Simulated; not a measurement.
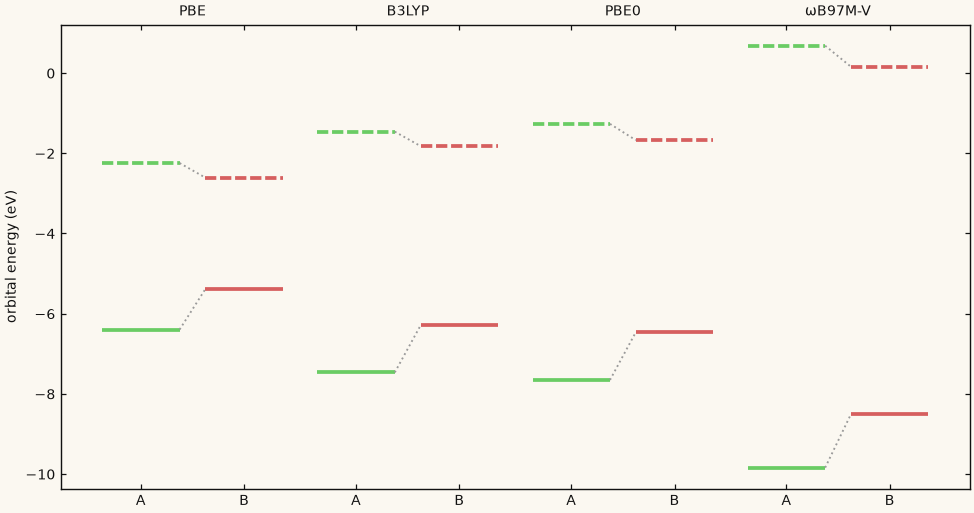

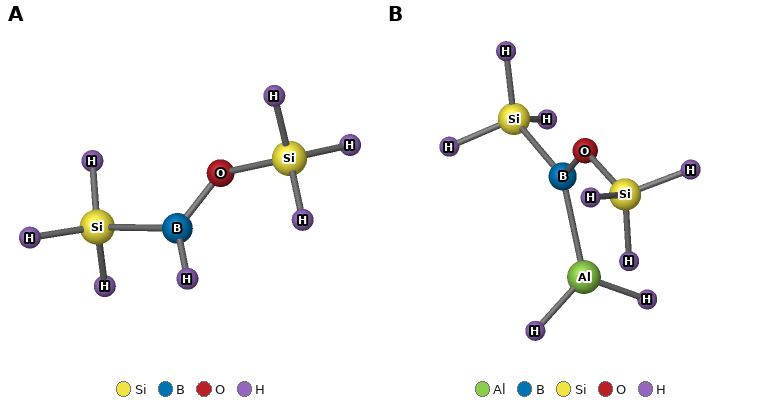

One change: A, BSi₂H₇O (SMILES [SiH3]BO[SiH3]), becomes B, AlBSi₂H₈O (SMILES [AlH2][B]([SiH3])O[SiH3]). H on B is replaced by AlH₂. HOMO (solid) and LUMO (dashed) computed in def2-TZVPP at PBE0-D4/def2-TZVP geometries, both minima by their frequencies, gas phase. Empty levels above zero depend strongly on the basis.

### What does the change do to HOMO and LUMO?

PBE: the HOMO rises by 1.01 eV, the LUMO falls by 0.36 eV, and the separation goes from 4.15 to 2.77 eV. B3LYP: the HOMO rises by 1.18 eV, the LUMO falls by 0.36 eV, and the separation goes from 6.00 to 4.47 eV. PBE0: the HOMO rises by 1.19 eV, the LUMO falls by 0.41 eV, and the separation goes from 6.39 to 4.79 eV. ωB97M-V: the HOMO rises by 1.34 eV, the LUMO falls by 0.53 eV, and the separation goes from 10.52 to 8.66 eV.

### Do the functionals agree on the effect?

They agree on the direction for both levels; the HOMO shift lies between 1.01 and 1.34 eV and the LUMO shift between −0.53 and −0.36 eV, while the separations themselves differ by up to 6.4 eV between functionals.

Known limits of this run: one conformer of each flexible molecule.
